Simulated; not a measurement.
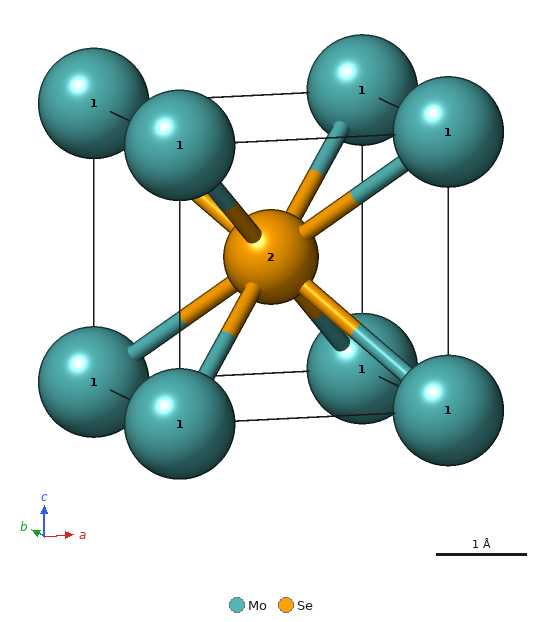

Fig. 1: The structure as given in the input (ball-and-stick view of the cell of the calculation, seen slightly off an axis; atoms are numbered from 1 in the order of the input). An atom can appear more than once, as a periodic image. Near neighbours in the periodic cell (some may lie outside the picture): Mo has 8 Se at 2.71 Å; Se has 8 Mo at 2.71 Å.

MoSe: geometry relaxation (part 1 of 3)

MoSe (Pm-3m, 2 atoms in the cell), computed with DFT PBE+U, scalar-relativistic, plane waves, PAW, Ueff = 4.38 eV on Mo d, spin-polarised.

The structure was built on a prototype by a generator; it need not be a known phase. Figures and captions count atoms from 1; the log counts them from 0 in places.

**The program's output**
```
Mo: projections on atomic orbitals take those of the free atom [Ar 3d10] 4s2 4p6 4d5 5s1, of charge +0.00 (hamiltonian.pseudopotentials.projection_atoms); the dataset's partial waves leave at most 6.0e-6 of an orbital's norm unspanned inside its sphere
Se: projections on atomic orbitals take those of the free atom [Ar] 3d10 4s2 4p4, of charge +0.00 (hamiltonian.pseudopotentials.projection_atoms); the dataset's partial waves leave at most 2.3e-6 of an orbital's norm unspanned inside its sphere
Engine: dft, aarch64-unknown-linux-gnu
Pseudopotentials: kind: paw
Pseudopotential: Mo, paw, valence charge 14, recommended cutoff 420 eV (normal), Mo.paw
Pseudopotential: Se, paw, valence charge 16, recommended cutoff 420 eV (normal), Se.paw
Functional definition: PBE
  parameter kappa = 0.804
  parameter beta = 0.06672455060314922
  exchange = pbe_x(kappa = kappa, mu = beta*pi^2/3)
  correlation = pbe_c(beta = beta)
Crystal: 2 atoms, lattice volume = 30.806 Å³
Basis set: ecut = 420 eV, 619 PW (Γ), exchange–correlation on 48×48×48 points (8 copies of the dense FFT grid, shifted against one another)
Bands: 21, of which v1, the nominal top of the filled ones, is band 15 counted from 1 (14 counted from 0)
Symmetry: 48 space group operations
Space group: Pm-3m (ITA 221), of the structure as read, at distance tolerance 3.1e-5 Å
Magnetic group: BNS 221.92 (UNI 1594), of the structure as read, at distance tolerance 3.1e-5 Å
k-points: 20 of 216
Non-local potential: Mo, projectors of the file, l = 0: 3, l = 1: 2, l = 2: 2, l = 3: 1
Non-local potential: Se, projectors of the file, l = 0: 2, l = 1: 2, l = 2: 3, l = 3: 1
PAW form: soft (Blöchl's): semilocal exchange-correlation on the pseudo side does not see the compensation charge
PAW one-centre angular grid: Mo, 590 points (default); XC on 64 Gauss nodes
PAW one-centre angular grid: Se, 590 points (default); XC on 64 Gauss nodes
Initial density: superposition of atomic densities (chi_scale 0.1, normalization cell)
Starting moments: Σ|m| = 2.2 μB on 2 of 2 sites
Initial wavefunctions: pseudopotential atomic-orbital guess
Functional: x = pbe(κ = 0.804, μ = 0.2195149727645171), c = pbe(β = 0.06672455060314922)
SCF iter   1: F=—  HF=-10420.030645 eV  |F-HF|=—  |Δ(HF+E_count)|=         —  Δρ=3.52e-2 (↑2.43e-2 ↓3.52e-2)  dr2=1.45e0  dr2_m=3.07e-2  M=1.902 μB ∫|m|=2.097 μB  β_m=1.00  ethr=3.10e-3  ⟨swp⟩=5.3  Hψ=3829  notcnv=0
preconditioner: auto → none  [metal: Δε(μ)=0.032 eV  Ē_g=10.987 eV  σ=0.100 eV  W_gap=0.18  n_scr=6 (ndim 8)  ℏωp=23.2 eV  f_vac=0.000  D(μ)=0.98/eV (n_scr^D=6)  sad-step TF]
SCF iter   2: F=—  HF=-10419.957872 eV  |F-HF|=—  |Δ(HF+E_count)|=   7.28e-2  Δρ=2.21e-2 (↑1.49e-2 ↓2.21e-2)  dr2=5.52e-1  dr2_m=6.89e-3  M=1.965 μB ∫|m|=2.234 μB  β_m=1.00  ethr=3.10e-3  ⟨swp⟩=2.0  Hψ=1342  notcnv=0  defer=49
SCF iter   3: F=—  HF=-10419.905381 eV  |F-HF|=—  |Δ(HF+E_count)|=   5.25e-2  Δρ=6.80e-3 (↑6.20e-3 ↓6.80e-3)  dr2=1.26e-2  dr2_m=5.69e-3  M=1.994 μB ∫|m|=2.346 μB  β_m=1.00  ethr=1.84e-3  ⟨swp⟩=2.3  Hψ=1190  notcnv=0  defer=50
SCF iter   4: F=—  HF=-10419.960167 eV  |F-HF|=—  |Δ(HF+E_count)|=   5.48e-2  Δρ=2.15e-3 (↑2.15e-3 ↓1.57e-3)  dr2=9.68e-4  dr2_m=6.88e-4  M=1.995 μB ∫|m|=2.395 μB  β_m=1.00  ethr=4.20e-5  ⟨swp⟩=2.1  Hψ=1838  notcnv=0  defer=48
SCF iter   5: F=—  HF=-10419.989834 eV  |F-HF|=—  |Δ(HF+E_count)|=   2.97e-2  Δρ=1.12e-3 (↑1.12e-3 ↓8.51e-4)  dr2=4.42e-4  dr2_m=1.54e-4  M=1.992 μB ∫|m|=2.417 μB  β_m=0.30  ethr=3.23e-6  ⟨swp⟩=2.0  Hψ=1252  notcnv=0  defer=48
Mixer restart at iter 5: flushing history
spin-set hold released at iteration 5 (site moments contracting): the magnetisation degrees of freedom join the quasi-Newton model from the next iteration; the mixer history was flushed
SCF iter   6: F=—  HF=-10420.006454 eV  |F-HF|=—  |Δ(HF+E_count)|=   1.66e-2  Δρ=1.03e-3 (↑1.03e-3 ↓8.92e-4)  dr2=1.72e-4  dr2_m=2.12e-4  M=1.991 μB ∫|m|=2.428 μB  β_m=0.65  ethr=1.47e-6  ⟨swp⟩=2.6  Hψ=1241  notcnv=0  defer=48
SCF iter   7: F=—  HF=-10420.027547 eV  |F-HF|=—  |Δ(HF+E_count)|=   2.11e-2  Δρ=8.04e-4 (↑8.04e-4 ↓6.11e-4)  dr2=4.10e-5  dr2_m=1.36e-4  M=1.982 μB ∫|m|=2.461 μB  β_m=0.82  ethr=5.74e-7  ⟨swp⟩=2.3  Hψ=1449  notcnv=0  defer=48
SCF iter   8: F=—  HF=-10420.027987 eV  |F-HF|=—  |Δ(HF+E_count)|=   4.41e-4  Δρ=5.29e-4 (↑5.29e-4 ↓3.41e-4)  dr2=2.35e-4  dr2_m=2.21e-5  M=1.977 μB ∫|m|=2.462 μB  β_m=0.76  ethr=1.37e-7  ⟨swp⟩=2.0  Hψ=1631  notcnv=0  defer=46
SCF iter   9: F=—  HF=-10420.028014 eV  |F-HF|=—  |Δ(HF+E_count)|=   2.67e-5  Δρ=2.68e-4 (↑2.68e-4 ↓2.00e-4)  dr2=7.15e-5  dr2_m=5.88e-6  M=1.975 μB ∫|m|=2.463 μB  β_m=0.69  ethr=1.37e-7  ⟨swp⟩=2.0  Hψ=1404  notcnv=0  defer=46
SCF iter  10: F=—  HF=-10420.028024 eV  |F-HF|=—  |Δ(HF+E_count)|=   9.87e-6  Δρ=1.25e-4 (↑1.25e-4 ↓1.03e-4)  dr2=7.97e-7  dr2_m=3.28e-6  M=1.973 μB ∫|m|=2.462 μB  β_m=0.84  ethr=1.37e-7  ⟨swp⟩=2.1  Hψ=1352  notcnv=0  defer=46
SCF iter  11: F=—  HF=-10420.028044 eV  |F-HF|=—  |Δ(HF+E_count)|=   1.97e-5  Δρ=1.01e-4 (↑1.01e-4 ↓7.07e-5)  dr2=4.83e-7  dr2_m=2.00e-6  M=1.970 μB ∫|m|=2.459 μB  β_m=0.92  ethr=2.66e-9  ⟨swp⟩=2.0  Hψ=1402  notcnv=0  defer=46
SCF iter  12: F=—  HF=-10420.028061 eV  |F-HF|=—  |Δ(HF+E_count)|=   1.73e-5  Δρ=4.78e-5 (↑4.78e-5 ↓2.49e-5)  dr2=4.24e-7  dr2_m=3.51e-7  M=1.964 μB ∫|m|=2.453 μB  β_m=0.96  ethr=1.61e-9  ⟨swp⟩=2.7  Hψ=1440  notcnv=0  defer=46
iter 13 did not close the SCF: its close was put off for a magnetic moment that had not settled (scf_convergence_deferred on its scf_iter line)
SCF iter  13: F=-10420.028065 eV  HF=-10420.028065 eV  |F-HF|=5.14e-8  |Δ(HF+E_count)|=   3.94e-6  Δρ=1.12e-5 (↑1.12e-5 ↓9.30e-6)  dr2=1.44e-8  dr2_m=2.76e-8  M=1.961 μB ∫|m|=2.449 μB  β_m=0.93  ethr=3.33e-10  ⟨swp⟩=6.3  Hψ=3841  notcnv=0
iter 14 did not close the SCF: its close was put off for a magnetic moment that had not settled (scf_convergence_deferred on its scf_iter line)
SCF iter  14: F=-10420.028066 eV  HF=-10420.028066 eV  |F-HF|=1.20e-8  |Δ(HF+E_count)|=   4.87e-7  Δρ=5.25e-6 (↑5.25e-6 ↓4.06e-6)  dr2=1.26e-9  dr2_m=5.90e-9  M=1.960 μB ∫|m|=2.448 μB  β_m=0.95  ethr=4.79e-11  ⟨swp⟩=2.4  Hψ=2921  notcnv=0
SCF iter  15: F=-10420.028066 eV  HF=-10420.028066 eV  |F-HF|=1.28e-9  |Δ(HF+E_count)|=   1.26e-7  Δρ=1.51e-6 (↑1.51e-6 ↓1.36e-6)  dr2=5.42e-11  dr2_m=5.68e-10  M=1.959 μB ∫|m|=2.447 μB  ethr=4.21e-12  ⟨swp⟩=1.4  Hψ=3028  notcnv=0
SCF 1 converged in 15 iterations: F = -10420.028066 eV  dr2 = 5.42e-11
  greatest PAW one-centre occupation: 1.000 electrons in one spin orbital (limit 2), on the Se atom at site 1 (counted from 0), in its partial waves of l = 2
relax step   1: F+E_penalty+E_count = -10420.02806564 eV  Δ(F+E_penalty+E_count) = +0.000e0 eV  max|allowed force component| = 7.889e-30 eV/Å  Δτ_max = 0.0000 Å  P = +21.338 GPa  Ω = 30.806 Å³  (15 SCF iters, dr2 threshold 1.00e-7 eV, accepted)
Crystal: 2 atoms, lattice volume = 35.535 Å³
Basis set: ecut = 420 eV, 739 PW (Γ), exchange–correlation on 48×48×48 points (8 copies of the dense FFT grid, shifted against one another)
Initial density: handed on by an earlier stage of this run
Starting moments: Σ|m| = 2.2 μB on 2 of 2 sites; this step starts from the density that it was given
Initial wavefunctions: those handed on with the density
iter 1 solved again at ethr=2.27e-5 eV; its pass at ethr=3.10e-3 eV (dr2=6.82e-3 eV) is discarded
SCF iter   1: F=—  HF=-10420.247097 eV  |F-HF|=—  |Δ(HF+E_count)|=         —  Δρ=8.06e-3 (↑8.06e-3 ↓6.80e-3)  dr2=6.79e-3  dr2_m=1.63e-2  M=2.011 μB ∫|m|=2.695 μB  β_m=0.30  ethr=2.27e-5  ⟨swp⟩=2.0  Hψ=5589  notcnv=0
preconditioner: auto → none  [insulator: Δε(μ)=0.160 eV  Ē_g=9.953 eV  σ=0.100 eV  W_gap=0.74  n_scr=6 (ndim 8)  ℏωp=21.6 eV  f_vac=0.000  D(μ)=0.45/eV (n_scr^D=0)  ε∞_Penn≈5.7]
SCF iter   2: F=—  HF=-10420.256176 eV  |F-HF|=—  |Δ(HF+E_count)|=   9.08e-3  Δρ=5.68e-3 (↑4.98e-3 ↓5.68e-3)  dr2=1.42e-3  dr2_m=8.58e-3  M=2.016 μB ∫|m|=2.704 μB  β_m=0.55  ethr=2.26e-5  ⟨swp⟩=2.3  Hψ=1244  notcnv=0
SCF iter   3: F=—  HF=-10420.270401 eV  |F-HF|=—  |Δ(HF+E_count)|=   1.42e-2  Δρ=4.28e-3 (↑4.28e-3 ↓1.06e-3)  dr2=9.35e-3  dr2_m=2.04e-3  M=2.029 μB ∫|m|=2.752 μB  β_m=0.48  ethr=4.74e-6  ⟨swp⟩=2.1  Hψ=1640  notcnv=0
SCF iter   4: F=—  HF=-10420.269928 eV  |F-HF|=—  |Δ(HF+E_count)|=   4.73e-4  Δρ=5.72e-4 (↑5.13e-4 ↓5.72e-4)  dr2=3.13e-5  dr2_m=7.59e-5  M=2.042 μB ∫|m|=2.766 μB  β_m=0.73  ethr=4.74e-6  ⟨swp⟩=2.0  Hψ=1364  notcnv=0
SCF iter   5: F=—  HF=-10420.270198 eV  |F-HF|=—  |Δ(HF+E_count)|=   2.70e-4  Δρ=2.83e-4 (↑2.83e-4 ↓1.81e-4)  dr2=1.95e-5  dr2_m=1.42e-5  M=2.050 μB ∫|m|=2.777 μB  β_m=0.86  ethr=1.04e-7  ⟨swp⟩=2.0  Hψ=1435  notcnv=0
SCF iter   6: F=—  HF=-10420.270249 eV  |F-HF|=—  |Δ(HF+E_count)|=   5.06e-5  Δρ=6.45e-5 (↑4.41e-5 ↓6.45e-5)  dr2=5.67e-7  dr2_m=8.40e-7  M=2.057 μB ∫|m|=2.783 μB  β_m=0.91  ethr=6.51e-8  ⟨swp⟩=2.5  Hψ=1435  notcnv=0
SCF iter   7: F=—  HF=-10420.270253 eV  |F-HF|=—  |Δ(HF+E_count)|=   3.56e-6  Δρ=3.21e-5 (↑3.21e-5 ↓2.50e-5)  dr2=4.55e-8  dr2_m=2.59e-7  M=2.058 μB ∫|m|=2.784 μB  β_m=0.96  ethr=6.67e-10  ⟨swp⟩=7.0  Hψ=4008  notcnv=0
iter 8 did not close the SCF: its close was put off for a magnetic moment that had not settled (scf_convergence_deferred on its scf_iter line)
SCF iter   8: F=-10420.270254 eV  HF=-10420.270254 eV  |F-HF|=3.04e-8  |Δ(HF+E_count)|=   1.46e-6  Δρ=1.15e-5 (↑1.15e-5 ↓6.60e-6)  dr2=3.29e-8  dr2_m=1.69e-8  M=2.059 μB ∫|m|=2.784 μB  β_m=0.98  ethr=1.52e-10  ⟨swp⟩=5.4  Hψ=3588  notcnv=0
SCF iter   9: F=-10420.270254 eV  HF=-10420.270254 eV  |F-HF|=2.91e-11  |Δ(HF+E_count)|=   1.27e-7  Δρ=4.36e-6 (↑4.36e-6 ↓1.52e-6)  dr2=8.24e-9  dr2_m=1.38e-9  M=2.060 μB ∫|m|=2.784 μB  ethr=1.10e-10  ⟨swp⟩=2.1  Hψ=3017  notcnv=0
SCF 2 converged in 9 iterations: F = -10420.270254 eV  dr2 = 8.24e-9
relax step   2: F+E_penalty+E_count = -10420.27025411 eV  Δ(F+E_penalty+E_count) = -2.422e-1 eV  max|allowed force component| = 1.381e-30 eV/Å  Δτ_max = 0.0000 Å  P = -1.688 GPa  Ω = 35.535 Å³  energy of the carried Pulay correction = -9.281e-4 eV  (9 SCF iters, dr2 threshold 2.00e-7 eV, accepted)
Crystal: 2 atoms, lattice volume = 35.140 Å³
Basis set: ecut = 420 eV, 691 PW (Γ), exchange–correlation on 48×48×48 points (8 copies of the dense FFT grid, shifted against one another)
iter 1 solved again at ethr=2.29e-7 eV; its pass at ethr=3.10e-3 eV (dr2=6.88e-5 eV) is discarded
SCF iter   1: F=—  HF=-10420.272833 eV  |F-HF|=—  |Δ(HF+E_count)|=         —  Δρ=7.56e-4 (↑7.56e-4 ↓6.02e-4)  dr2=5.68e-5  dr2_m=1.37e-4  M=2.047 μB ∫|m|=2.761 μB  β_m=0.30  ethr=2.29e-7  ⟨swp⟩=3.0  Hψ=5098  notcnv=0
preconditioner: auto → none  [metal: Δε(μ)=0.041 eV  Ē_g=10.108 eV  σ=0.100 eV  W_gap=0.23  n_scr=6 (ndim 8)  ℏωp=21.7 eV  f_vac=0.000  D(μ)=0.88/eV (n_scr^D=6)]
SCF iter   2: F=—  HF=-10420.272905 eV  |F-HF|=—  |Δ(HF+E_count)|=   7.21e-5  Δρ=5.22e-4 (↑4.84e-4 ↓5.22e-4)  dr2=1.11e-5  dr2_m=7.67e-5  M=2.045 μB ∫|m|=2.760 μB  β_m=0.57  ethr=1.89e-7  ⟨swp⟩=2.5  Hψ=1138  notcnv=0
SCF iter   3: F=—  HF=-10420.273043 eV  |F-HF|=—  |Δ(HF+E_count)|=   1.38e-4  Δρ=4.44e-4 (↑4.44e-4 ↓1.45e-4)  dr2=9.98e-5  dr2_m=2.28e-5  M=2.041 μB ∫|m|=2.754 μB  β_m=0.50  ethr=3.69e-8  ⟨swp⟩=2.0  Hψ=1445  notcnv=0
SCF iter   4: F=—  HF=-10420.273045 eV  |F-HF|=—  |Δ(HF+E_count)|=   2.43e-6  Δρ=7.69e-5 (↑5.67e-5 ↓7.69e-5)  dr2=4.66e-7  dr2_m=1.22e-6  M=2.038 μB ∫|m|=2.752 μB  β_m=0.75  ethr=3.69e-8  ⟨swp⟩=2.0  Hψ=1441  notcnv=0
SCF iter   5: F=—  HF=-10420.273051 eV  |F-HF|=—  |Δ(HF+E_count)|=   6.04e-6  Δρ=2.64e-5 (↑2.64e-5 ↓1.71e-5)  dr2=1.92e-7  dr2_m=1.22e-7  M=2.036 μB ∫|m|=2.751 μB  β_m=0.67  ethr=6.67e-10  ⟨swp⟩=6.3  Hψ=3889  notcnv=0
iter 6 did not close the SCF: its close was put off for a magnetic moment that had not settled (scf_convergence_deferred on its scf_iter line)
SCF iter   6: F=-10420.273051 eV  HF=-10420.273051 eV  |F-HF|=4.69e-8  |Δ(HF+E_count)|=   1.85e-7  Δρ=8.95e-6 (↑8.95e-6 ↓7.03e-6)  dr2=2.89e-9  dr2_m=1.87e-8  M=2.036 μB ∫|m|=2.750 μB  β_m=0.84  ethr=6.41e-10  ⟨swp⟩=5.0  Hψ=3495  notcnv=0
SCF iter   7: F=-10420.273051 eV  HF=-10420.273051 eV  |F-HF|=9.38e-9  |Δ(HF+E_count)|=   8.87e-8  Δρ=4.79e-6 (↑4.79e-6 ↓1.83e-6)  dr2=2.38e-9  dr2_m=3.25e-9  M=2.036 μB ∫|m|=2.750 μB  ethr=9.63e-12  ⟨swp⟩=1.7  Hψ=2608  notcnv=0
SCF 3 converged in 7 iterations: F = -10420.273051 eV  dr2 = 2.38e-9
relax step   3: F+E_penalty+E_count = -10420.27305144 eV  Δ(F+E_penalty+E_count) = -2.797e-3 eV  max|allowed force component| = 4.150e-31 eV/Å  Δτ_max = 0.0000 Å  P = -0.499 GPa  Ω = 35.140 Å³  energy of the carried Pulay correction = -8.556e-4 eV  (7 SCF iters, dr2 threshold 2.00e-7 eV, accepted)
Initial wavefunctions: pseudopotential atomic-orbital guess (no wavefunctions were taken with the density)
iter 1 solved again at ethr=5.53e-8 eV; its pass at ethr=3.10e-3 eV (dr2=1.66e-5 eV) is discarded
```

Run time: the PBE+U cell relaxation behind this (2 atoms in its input) took 24 s on one thread of Arm Neoverse V1, with a peak memory of 0.37 GiB. Command: `dft run input.yaml --threads 1 --pin off --max-ram 2560MiB --backend cpu --events-out ev --progress --plain --runs-dir out`. The host was shared, and the program was a development build.
